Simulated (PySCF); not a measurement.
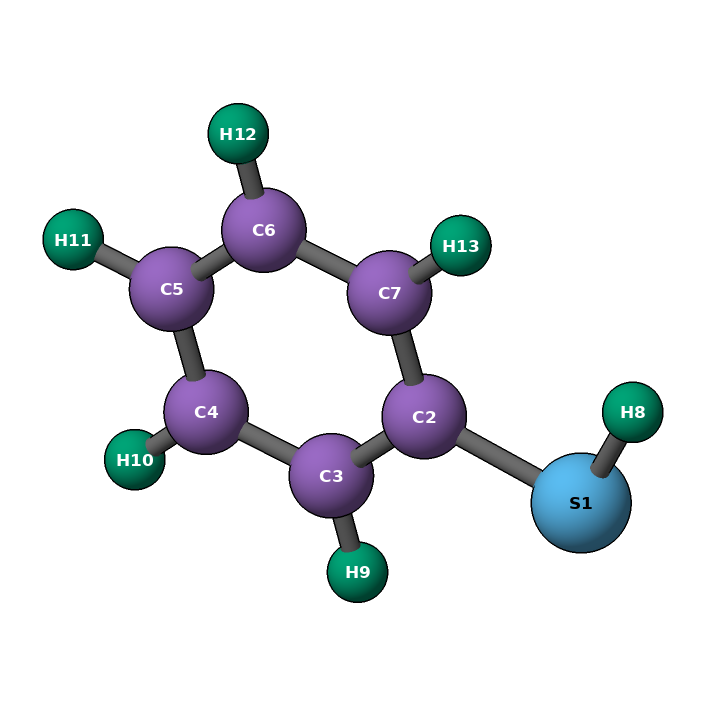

The geometry was computed by an optimisation with PBE0-D3(BJ)/def2-SVP. No frequency run is at hand to confirm it as a minimum. Level of theory: GIAO WP04/pcSseg-1 NMR shielding, non-relativistic, IEF-PCM chloroform (PySCF 2.14.0). Principal shieldings σ11 ≤ σ22 ≤ σ33, span Ω = σ33 − σ11, skew κ = 3(σiso − σ22)/Ω.

Give the shielding tensors of the S atoms.

| atom | σ11 | σ22 | σ33 | σiso | Ω | κ |
| --- | --- | --- | --- | --- | --- | --- |
| S1 | 259.8 | 357.1 | 744.9 | 453.9 | 485.0 | 0.60 |

Shieldings and span in ppm.

Time and hardware: the WP04/pcSseg-1 NMR shielding run behind this (13 atoms in its input) took 18 s of wall time on one thread (processor not recorded).
